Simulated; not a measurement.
# 1T-PbSSe monolayer in a perpendicular field

What dipole does a perpendicular field induce in the 1T-PbSSe monolayer, and does the gap follow? A positive field points along +c.

Method: plane-wave DFT, PBE-D3(BJ), built-in PAW.

## (1) The structure

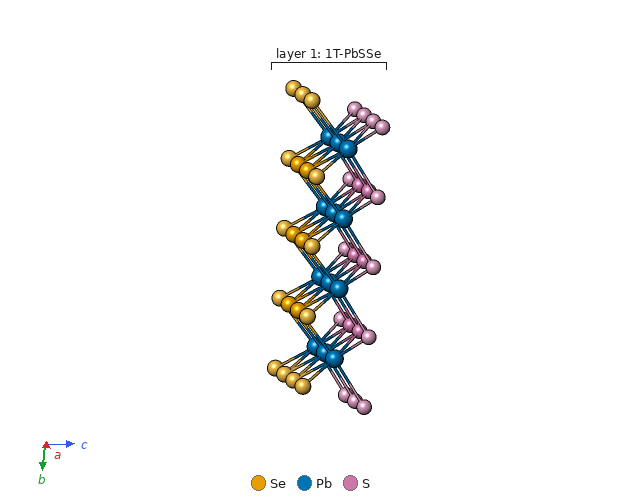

Start, viewed from the side, with the c axis across the page; selenium orange, lead blue, sulfur pink. 2×3×1 cells are drawn. Some periodic images of atoms are drawn too.

The cell holds 3 atoms: 1 Se, 1 Pb and 1 S. Cell: a = 3.521 Å, b = 3.521 Å, c = 36.559 Å, α = 90.0°, β = 90.0°, γ = 120.0°. Vacuum lies along c.

## (2) Relaxation

The starting cell is a guess, so the in-plane lattice and the atoms are relaxed first, with the slab cut off from its images along the normal.

File input.yaml:

```yaml
crystal:
  lattice:
    - [3.520592, 0.0, 0.0]
    - [-1.760296, 3.0489221084, 0.0]
    - [0.0, 0.0, 36.5589195938]
  atoms:
    - { symbol: Se, position: [0.6666666667, 0.3333333333, 0.4622674901] }
    - { symbol: Pb, position: [0.0, 0.0, 0.5036569363] }
    - { symbol: S, position: [0.3333333333, 0.6666666667, 0.5377325099] }
  periodic: [true, true, false]
kpoints:
  mp_grid: { grid: [12, 12, 1] }
hamiltonian:
  xc: pbe
  dispersion: d3bj
scf:
  occupations: { method: fermi_dirac, width: 0.05 }
  convergence: { dr2_threshold: 1.0e-09 }
relax:
  f_tol: 0.004
  max_steps: 90
  cell: {}
output:
  write_potential: true
  write_density: true
  volumetric_format: npy
```

Run with:

```console
dft run input.yaml --threads 2 --pin off --max-ram 3072MiB --backend cpu --events-out ev --progress --plain --runs-dir out
```

Numbers of over 12 decimals in the logs are rounded to 6 here.

Output:

```text
Warning: relax.cell: scf.convergence.dr2_threshold = 1e-9 eV is looser than the 1.84286471109e-10 eV advised for a relaxation that steers and ends on the stress (1e-10 eV for each atom of the cell: 3, times the square of relax.cell.stress_2d_tol = 0.05 N/m over 12.8 Å (the atoms' height at the walk's start and 5 Å past either face), 3.919e-2 GPa, over a crystal's default 0.05). What an SCF threshold leaves in a stress goes as its square root, and in the free energy as the threshold itself, and one threshold admits the most on a small cell: [figures from the program's tests cut] Set scf.convergence.dr2_threshold to 1.84286471109e-10 eV or tighter. [rest of the remark cut]
Engine: dft, aarch64-unknown-linux-gnu
Pseudopotentials: kind: paw
Pseudopotential: Se, paw, valence charge 16, recommended cutoff 420 eV (normal), Se.paw
Pseudopotential: Pb, paw, valence charge 14, recommended cutoff 420 eV (normal), Pb.paw
Pseudopotential: S, paw, valence charge 6, recommended cutoff 420 eV (normal), S.paw
Functional definition: PBE
  parameter kappa = 0.804
  parameter beta = 0.066725
  exchange = pbe_x(kappa = kappa, mu = beta*pi^2/3)
  correlation = pbe_c(beta = beta)
Crystal: 3 atoms, lattice volume = 392.424 Å³
Basis set: ecut = 420 eV, 7617 PW (Γ), exchange–correlation on 48×48×500 points (8 copies of the dense FFT grid, shifted against one another)
Bands: 22, of which v1, the nominal top of the filled ones, is band 18 counted from 1 (17 counted from 0)
Symmetry: 6 space group operations
Space group: P3m1 (ITA 156), of the structure as read, at distance tolerance 7.3e-5 Å
k-points: 19 of 144 (time reversal used)
Non-local potential: Se, projectors of the file, l = 0: 2, l = 1: 2, l = 2: 3, l = 3: 1
Non-local potential: Pb, projectors of the file, l = 0: 2, l = 1: 2, l = 2: 2, l = 3: 2
Non-local potential: S, projectors of the file, l = 0: 2, l = 1: 2, l = 2: 2
PAW form: soft (Blöchl's): semilocal exchange-correlation on the pseudo side does not see the compensation charge
PAW one-centre angular grid: Se, 590 points (default); XC on 64 Gauss nodes
PAW one-centre angular grid: Pb, 590 points (default); XC on 64 Gauss nodes
PAW one-centre angular grid: S, 110 points (default); XC on 64 Gauss nodes
Initial density: superposition of atomic densities (neutral atoms: chi_scale 0, normalization atom), corrected by the library's trained network
Initial wavefunctions: pseudopotential atomic-orbital guess
Functional: x = pbe(κ = 0.804, μ = 0.219515), c = pbe(β = 0.066725)
SCF iter   1: F=—  HF=-18275.824700 eV  |F-HF|=—  |Δ(HF+E_count)|=         —  Δρ=1.45e-3  dr2=3.84e-2  ethr=1.77e-3  ⟨swp⟩=19.6  Hψ=4446  notcnv=0
preconditioner: auto → Resta (q_TF=auto, 1.832 Å⁻¹)  ε∞=1.4  [insulator: Δε(μ)=0.541 eV  Ē_g=15.074 eV  σ=0.050 eV  W_gap=0.99  n_scr=20 (ndim 8)  ℏωp=9.6 eV  f_vac=0.817  D(μ)=0.01/eV (n_scr^D=0)  ε∞_Penn≈1.4  vacuum switching on, ρ_ref=1.6e-2 e/Å³]
SCF iter   2: F=—  HF=-18275.840311 eV  |F-HF|=—  |Δ(HF+E_count)|=   1.56e-2  Δρ=1.94e-3  dr2=1.75e-1  ethr=1.07e-4  ⟨swp⟩=5.6  Hψ=1270  notcnv=0
preconditioner: auto → LDOS  [insulator: Δε(μ)=0.329 eV  Ē_g=15.057 eV  σ=0.050 eV  W_gap=0.93  n_scr=20 (ndim 8)  ℏωp=9.6 eV  f_vac=0.817  D(μ)=0.07/eV (n_scr^D=2)  ε∞_Penn≈1.4  β→1.0]
SCF iter   3: F=—  HF=-18275.823307 eV  |F-HF|=—  |Δ(HF+E_count)|=   1.70e-2  Δρ=5.12e-4  dr2=5.41e-3  ethr=1.07e-4  ⟨swp⟩=5.3  Hψ=1069  notcnv=0
SCF iter   4: F=—  HF=-18275.822400 eV  |F-HF|=—  |Δ(HF+E_count)|=   9.07e-4  Δρ=2.38e-4  dr2=9.53e-4  ethr=1.50e-5  ⟨swp⟩=3.3  Hψ=882  notcnv=0
SCF iter   5: F=—  HF=-18275.822167 eV  |F-HF|=—  |Δ(HF+E_count)|=   2.33e-4  Δρ=3.54e-5  dr2=7.97e-6  ethr=2.65e-6  ⟨swp⟩=3.1  Hψ=684  notcnv=0
SCF iter   6: F=—  HF=-18275.822142 eV  |F-HF|=—  |Δ(HF+E_count)|=   2.54e-5  Δρ=1.55e-5  dr2=1.11e-6  ethr=2.21e-8  ⟨swp⟩=4.0  Hψ=1109  notcnv=0
SCF iter   7: F=—  HF=-18275.822124 eV  |F-HF|=—  |Δ(HF+E_count)|=   1.77e-5  Δρ=4.68e-6  dr2=5.90e-8  ethr=3.08e-9  ⟨swp⟩=2.9  Hψ=803  notcnv=0
SCF iter   8: F=—  HF=-18275.822124 eV  |F-HF|=—  |Δ(HF+E_count)|=   8.16e-8  Δρ=1.47e-6  dr2=1.08e-8  ethr=1.64e-10  ⟨swp⟩=3.6  Hψ=1014  notcnv=0
SCF iter   9: F=-18275.822124 eV  HF=-18275.822124 eV  |F-HF|=9.17e-10  |Δ(HF+E_count)|=   3.16e-9  Δρ=3.38e-7  dr2=4.97e-10  ethr=2.78e-12  ⟨swp⟩=11.6  Hψ=3988  notcnv=0
SCF 1 converged in 9 iterations: F = -18275.822124 eV  dr2 = 4.97e-10
  greatest PAW one-centre occupation: 1.000 electrons in one spin orbital (limit 2), on the Se atom at site 0 (counted from 0), in its partial waves of l = 2
relax step   1: F+E_penalty+E_count = -18275.82212408 eV  Δ(F+E_penalty+E_count) = +0.000e0 eV  max|allowed force component| = 5.855e0 eV/Å  Δτ_max = 0.0000 Å  P = +23.667 N/m  Ω = 392.424 Å³  fix = [c, alpha, beta]  reactions: c +0.000 N/m  (9 SCF iters, accepted)
Crystal: 3 atoms, lattice volume = 401.356 Å³
Basis set: ecut = 420 eV, 7725 PW (Γ), exchange–correlation on 48×48×500 points (8 copies of the dense FFT grid, shifted against one another)
Initial density: handed on by an earlier stage of this run
Initial wavefunctions: those handed on with the density
iter 1 solved again at ethr=3.83e-4 eV; its pass at ethr=3.10e-3 eV (dr2=1.38e-1 eV) is discarded
SCF iter   1: F=—  HF=-18277.453413 eV  |F-HF|=—  |Δ(HF+E_count)|=         —  Δρ=4.63e-3  dr2=1.38e-1  ethr=3.83e-4  ⟨swp⟩=2.4  Hψ=3830  notcnv=0
preconditioner: auto → LDOS  [metal: Δε(μ)=0.079 eV  Ē_g=14.345 eV  σ=0.050 eV  W_gap=0.37  n_scr=20 (ndim 8)  ℏωp=9.5 eV  f_vac=0.807  D(μ)=0.91/eV (n_scr^D=6)  β→1.0]
SCF iter   2: F=—  HF=-18277.438007 eV  |F-HF|=—  |Δ(HF+E_count)|=   1.54e-2  Δρ=2.34e-3  dr2=6.89e-2  ethr=3.83e-4  ⟨swp⟩=4.9  Hψ=1191  notcnv=0
SCF iter   3: F=—  HF=-18277.423031 eV  |F-HF|=—  |Δ(HF+E_count)|=   1.50e-2  Δρ=7.12e-4  dr2=8.32e-3  ethr=1.91e-4  ⟨swp⟩=3.8  Hψ=901  notcnv=0
SCF iter   4: F=—  HF=-18277.421903 eV  |F-HF|=—  |Δ(HF+E_count)|=   1.13e-3  Δρ=1.92e-4  dr2=3.92e-4  ethr=2.31e-5  ⟨swp⟩=3.3  Hψ=811  notcnv=0
SCF iter   5: F=—  HF=-18277.421844 eV  |F-HF|=—  |Δ(HF+E_count)|=   5.83e-5  Δρ=4.96e-5  dr2=9.98e-6  ethr=1.09e-6  ⟨swp⟩=3.3  Hψ=873  notcnv=0
SCF iter   6: F=—  HF=-18277.421868 eV  |F-HF|=—  |Δ(HF+E_count)|=   2.32e-5  Δρ=1.48e-5  dr2=6.74e-7  ethr=2.77e-8  ⟨swp⟩=3.4  Hψ=948  notcnv=0
SCF iter   7: F=—  HF=-18277.421850 eV  |F-HF|=—  |Δ(HF+E_count)|=   1.80e-5  Δρ=4.61e-6  dr2=1.06e-7  ethr=1.87e-9  ⟨swp⟩=3.0  Hψ=969  notcnv=0
SCF iter   8: F=—  HF=-18277.421850 eV  |F-HF|=—  |Δ(HF+E_count)|=   5.81e-8  Δρ=1.07e-6  dr2=6.96e-9  ethr=2.93e-10  ⟨swp⟩=3.9  Hψ=1072  notcnv=0
[...]
SCF iter   5: F=—  HF=-18278.029759 eV  |F-HF|=—  |Δ(HF+E_count)|=   1.12e-4  Δρ=2.73e-5  dr2=1.13e-5  ethr=1.69e-7  ⟨swp⟩=3.4  Hψ=857  notcnv=0
SCF iter   6: F=—  HF=-18278.029761 eV  |F-HF|=—  |Δ(HF+E_count)|=   2.05e-6  Δρ=1.01e-5  dr2=2.22e-6  ethr=3.15e-8  ⟨swp⟩=3.0  Hψ=812  notcnv=0
SCF iter   7: F=—  HF=-18278.029746 eV  |F-HF|=—  |Δ(HF+E_count)|=   1.48e-5  Δρ=3.28e-6  dr2=5.01e-8  ethr=6.16e-9  ⟨swp⟩=2.4  Hψ=560  notcnv=0
SCF iter   8: F=—  HF=-18278.029746 eV  |F-HF|=—  |Δ(HF+E_count)|=   9.97e-8  Δρ=9.59e-7  dr2=3.85e-9  ethr=1.39e-10  ⟨swp⟩=3.5  Hψ=958  notcnv=0
SCF iter   9: F=-18278.029746 eV  HF=-18278.029746 eV  |F-HF|=6.51e-10  |Δ(HF+E_count)|=   8.41e-9  Δρ=2.48e-7  dr2=3.50e-10  ethr=2.78e-12  ⟨swp⟩=12.8  Hψ=3452  notcnv=0
SCF 3 converged in 9 iterations: F = -18278.029746 eV  dr2 = 3.50e-10
relax step   3: F+E_penalty+E_count = -18278.02974597 eV  Δ(F+E_penalty+E_count) = -6.079e-1 eV  max|allowed force component| = 8.155e-1 eV/Å  Δτ_max = 0.0323 Å  P = +4.325 N/m  Ω = 440.908 Å³  energy of the carried Pulay correction = -9.133e-4 eV  fix = [c, alpha, beta]  reactions: c +0.000 N/m  (9 SCF iters, accepted)
[...]
relax step   4: F+E_penalty+E_count = -18278.15422007 eV  Δ(F+E_penalty+E_count) = -1.245e-1 eV  max|allowed force component| = 2.379e-1 eV/Å  Δτ_max = 0.0162 Å  P = +1.157 N/m  Ω = 465.549 Å³  energy of the carried Pulay correction = -1.338e-3 eV  fix = [c, alpha, beta]  reactions: c +0.000 N/m  (9 SCF iters, accepted)
[...]
relax step   5: F+E_penalty+E_count = -18278.16622938 eV  Δ(F+E_penalty+E_count) = -1.201e-2 eV  max|allowed force component| = 3.855e-2 eV/Å  Δτ_max = 0.0089 Å  P = +0.176 N/m  Ω = 474.620 Å³  energy of the carried Pulay correction = -1.488e-3 eV  fix = [c, alpha, beta]  reactions: c +0.000 N/m  (9 SCF iters, accepted)
[...]
relax step   6: F+E_penalty+E_count = -18278.16652447 eV  Δ(F+E_penalty+E_count) = -2.951e-4 eV  max|allowed force component| = 3.931e-4 eV/Å  Δτ_max = 0.0025 Å  P = +0.015 N/m  Ω = 476.084 Å³  energy of the carried Pulay correction = -1.512e-3 eV  fix = [c, alpha, beta]  reactions: c +0.000 N/m  (8 SCF iters, accepted)
Basis set: ecut = 420 eV, 9411 PW (Γ), exchange–correlation on 54×54×500 points (8 copies of the dense FFT grid, shifted against one another)
Initial wavefunctions: pseudopotential atomic-orbital guess (no wavefunctions were taken with the density)
iter 1 solved again at ethr=7.17e-7 eV; its pass at ethr=3.10e-3 eV (dr2=2.58e-4 eV) is discarded
SCF iter   1: F=—  HF=-18278.155151 eV  |F-HF|=—  |Δ(HF+E_count)|=         —  Δρ=3.80e-4  dr2=2.22e-5  ethr=7.17e-7  ⟨swp⟩=5.4  Hψ=4770  notcnv=0
preconditioner: auto → LDOS  [insulator: Δε(μ)=0.190 eV  Ē_g=13.431 eV  σ=0.050 eV  W_gap=0.73  n_scr=20 (ndim 8)  ℏωp=8.7 eV  f_vac=0.806  D(μ)=0.34/eV (n_scr^D=4)  ε∞_Penn≈1.4  β→1.0]
SCF iter   2: F=—  HF=-18278.168574 eV  |F-HF|=—  |Δ(HF+E_count)|=   1.34e-2  Δρ=1.83e-5  dr2=1.22e-5  ethr=6.18e-8  ⟨swp⟩=4.8  Hψ=1093  notcnv=0
SCF iter   3: F=—  HF=-18278.168519 eV  |F-HF|=—  |Δ(HF+E_count)|=   5.51e-5  Δρ=2.08e-5  dr2=7.76e-6  ethr=3.40e-8  ⟨swp⟩=2.3  Hψ=564  notcnv=0
SCF iter   4: F=—  HF=-18278.168553 eV  |F-HF|=—  |Δ(HF+E_count)|=   3.49e-5  Δρ=9.50e-6  dr2=2.02e-6  ethr=2.15e-8  ⟨swp⟩=2.8  Hψ=589  notcnv=0
SCF iter   5: F=—  HF=-18278.168552 eV  |F-HF|=—  |Δ(HF+E_count)|=   1.24e-6  Δρ=4.61e-6  dr2=3.43e-7  ethr=5.61e-9  ⟨swp⟩=2.0  Hψ=567  notcnv=0
SCF iter   6: F=—  HF=-18278.168555 eV  |F-HF|=—  |Δ(HF+E_count)|=   2.96e-6  Δρ=1.38e-6  dr2=1.80e-8  ethr=9.54e-10  ⟨swp⟩=2.5  Hψ=575  notcnv=0
SCF iter   7: F=-18278.168556 eV  HF=-18278.168556 eV  |F-HF|=9.51e-8  |Δ(HF+E_count)|=   6.07e-7  Δρ=3.06e-7  dr2=8.83e-10  ethr=2.78e-12  ⟨swp⟩=12.9  Hψ=3962  notcnv=0
SCF 7 converged in 7 iterations: F = -18278.168556 eV  dr2 = 8.83e-10
relax step   7: F+E_penalty+E_count = -18278.16855586 eV  Δ(F+E_penalty+E_count) = -2.031e-3 eV  max|allowed force component| = 6.834e-4 eV/Å  Δτ_max = 0.0000 Å  P = +0.047 N/m  Ω = 476.084 Å³  fix = [c, alpha, beta]  reactions: c +0.000 N/m  stress off target by 4.72e-2 N/m on what of the cell is left free  SCF on the basis re-selected at this cell (its energy is not comparable with the rows above)  (7 SCF iters)
basis re-selected at this cell: Δ(F+E_penalty+E_count) = -2.031e-3 eV, ΔP = +0.032 N/m vs the last step (what re-selecting the basis moved, of the pressure what is left beyond the Pulay correction that the steps carried, after the strain that the cell walked since its last selection, with what the two solves' SCF thresholds leave and, on support functions, any second-order correction that the steps lacked; it is no measure of the basis error at this ecutwfc). The dense FFT grid was sized anew with the basis: this SCF ran on 27×27×250 points, the steps before it on 24×24×250, so part of this shift can come from that change (see relax.cell in the input reference). [rest of the remark cut]
WARN: The input density's exchange-correlation potential varies sharply where the density is thin. Do not read a vacuum level from v_tot or v_xc, or from such a field of the output density. On a cell that repeats whose density bears no net charge and no dipole along the vacuum's axis use v_es (v_loc + v_h of the components); under efield.dipole_correction with no amplitude use v_es + v_field, which holds any external [...]
SCF converged after 7 iterations
Free energy (F): -18278.168556 eV
Harris-Foulkes:  -18278.168556 eV  (|F-HF|=9.51e-8)
Internal energy: -18278.165155 eV  (E = F + TS)
E sigma→0 (E₀):  -18278.166855 eV
Entropy (-TS):   -0.003401 eV (-1.134 meV/atom)
Fermi energy:    -6.021902 eV
--- Per-component energies (eV) ---
  E_band       = -932.245394
  E_kinetic    = 513.611472
  E_local      = -72652.078688  (includes V_loc(G=0)·N_el)
  E_nonlocal   = -214.502435
  E_hartree    = 35932.771394
  E_xc         = -418.374552
  E_vxc        = -313.568425  (∫ρ·V_xc dr)
  E_paw        = -12923.793854  (= ΣΔE_a)
  E_vpaw       = -131.246749  (= ΣTr[D̂ρ^β])
  E_aug_tail   = -0.000521  (compensation charges beyond the density's cutoff)
  E_ewald      = 31484.901303
  E_disp       = -0.699273  (pairwise vdW)
  E_smearing   = -0.003401  (= −TS)
  E_closure    = 0.000000  (closes the sum)
  Σ components = -18278.168556   (vs F -18278.168556, Δ=0.00e0)
--- Forces (eV/Å), atoms counted from 1 ---
  atom   1  Se     0.00000000    -0.00000000     0.00068251
  atom   2  Pb    -0.00000000    -0.00000000    -0.00016014
  atom   3  S      0.00000000     0.00000000    -0.00052495
  max |Σ_I F_I| component: 2.58e-6 eV/Å
--- 2D stress c σ (N/m, compression-positive) ---
        0.047175      -0.000000      -0.000000
        0.000000       0.047175       0.000000
       -0.000000       0.000000       0.000000
  P = ½ c Tr σ = 0.0472 N/m
--- Band table (eV; the first three rows and the last of 19) ---
  k-point 0: bands = [... 14 lower, -6.9967, -6.9967, -6.1349, -6.1349, -5.4056, -2.9396, -1.2620, -1.2620]
  k-point 1: bands = [... 14 lower, -7.3478, -7.1118, -6.5434, -6.1597, -5.0990, -2.5529, -1.4927, -1.1297]
  k-point 2: bands = [... 14 lower, -7.3970, -7.3969, -7.1235, -6.2299, -4.8602, -2.2016, -1.2858, -0.8279]
  k-point 18: bands = [... 14 lower, -9.4019, -9.1807, -7.0892, -6.9480, -5.1632, -1.0829, -1.0093, 0.3125]
  the weakly bound empty levels are not read free of the cell's end (no_gap_told)
--- Relaxed structure (6 steps of the walk, 6 accepted, 1 SCFs on fresh bases) ---
  F+E_penalty+E_count = -18278.16855586 eV   max|allowed force component| = 6.834e-4 eV/Å   (the final SCF, on the basis selected at the relaxed cell)
  cell:  # Å, volume = 476.0841 Å³
    - [3.877750, 2.6435015277371884e-17, 0]
    - [-1.938875, 3.358230, 0]
    - [0, 0, 36.5589195938]
  atoms:
    - { symbol: Se, position: [0.666667, 0.333333, 0.456204] }
    - { symbol: Pb, position: [0, 0, 0.502734] }
    - { symbol: S, position: [0.333333, 0.666667, 0.544719] }
```

It took 73 s on 2 threads of Arm Neoverse V1, shared host; peak memory 0.72 GiB; 2.4 min of CPU time.

Step by step:

| step | energy less that of the first step (eV) | largest force component (eV/Å) | volume (Å³) |
| --- | --- | --- | --- |
| 1 | 0.0000 | 5.8550 | 392.42 |
| 2 | -1.5997 | 2.2795 | 401.36 |
| 3 | -2.2076 | 0.8155 | 440.91 |
| 4 | -2.3321 | 0.2379 | 465.55 |
| 5 | -2.3441 | 0.0386 | 474.62 |
| 6 | -2.3444 | 0.0004 | 476.08 |
| 7* | -2.3464 | 0.0007 | 476.08 |

Relaxation steps marked * repeat the geometry before them on a plane-wave basis chosen anew for their cell, so energy and pressure can jump there.

Forces are held to the 6 operations that the run works with; a distortion that breaks them can't arise in this run.

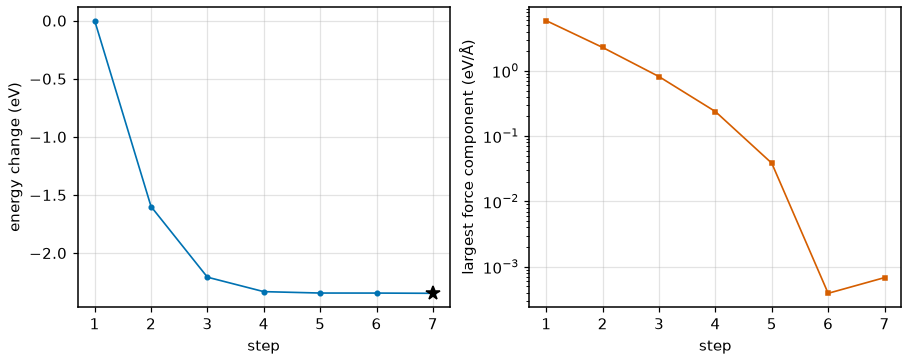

Energy and largest force along the relaxation. Stars mark steps on a basis chosen anew.

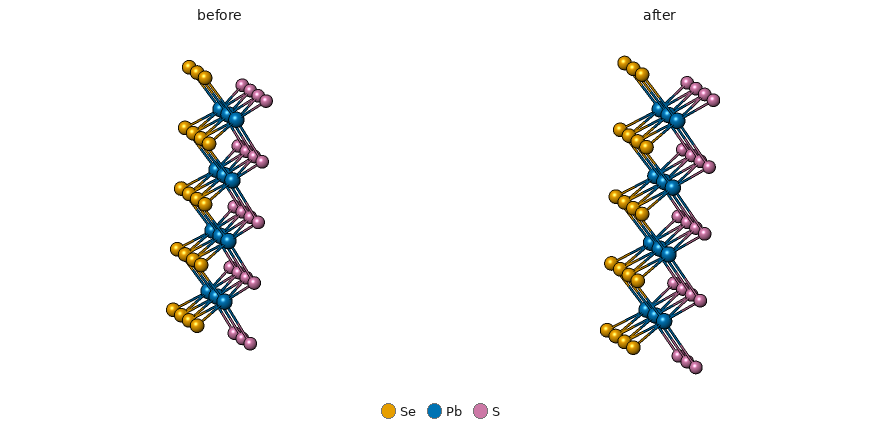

Before and after, at one scale.

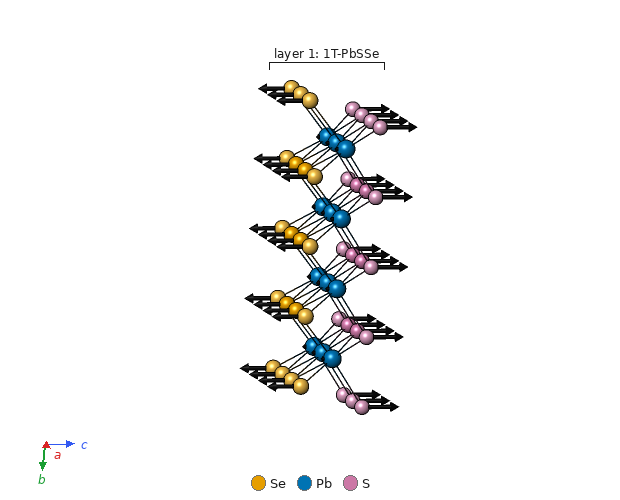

Displacements in the relaxation, exaggerated, measured against the changing cell; the longest in the cell stands for 0.26 Å. 2×3×1 cells are drawn. Some periodic images of atoms are drawn too.

```
cell as run  before  after   change
      a (Å)   3.521  3.878  +10.1 %
      b (Å)   3.521  3.878  +10.1 %
```

The atoms that moved most (Å, along periodic axes as changes of fractional coordinates times the final cell, across vacuum about the mean position):

```
atom     dx     dy      dz  length
  S3  0.000  0.000   0.255   0.255
 Se1  0.000  0.000  -0.222   0.222
 Pb2  0.000  0.000  -0.034   0.034
```

Final coordinates:

```xyz
3
Lattice="3.8778 0.0000 0.0000 -1.9389 3.3582 0.0000 0.0000 0.0000 36.5589" Properties=species:S:1:pos:R:3
Se    1.9389    1.1194   16.6783
Pb    0.0000    0.0000   18.3794
S     0.0000    2.2388   19.9143
```

This step gave:

* energy at zero smearing: -18278.1669 eV

The lattice constant a goes from 3.521 to 3.878 Å.

(Continued in part 2 of 2.)

[Logs are printed without paths, hosts, clocks, repeated set-up lines and the standing remarks that a program may print on its own settings, such as how far it seeks lower states.]

[Hosts, paths, dates, database ids (printed as entryN), source tags and the programs' standing remarks are cut or masked in the printed files.]

[Maps of the electrostatic potential energy from the program leave out the sawtooth potential of an applied field or a dipole correction, so their vacuum need not be flat; planar profiles and work functions include it.]
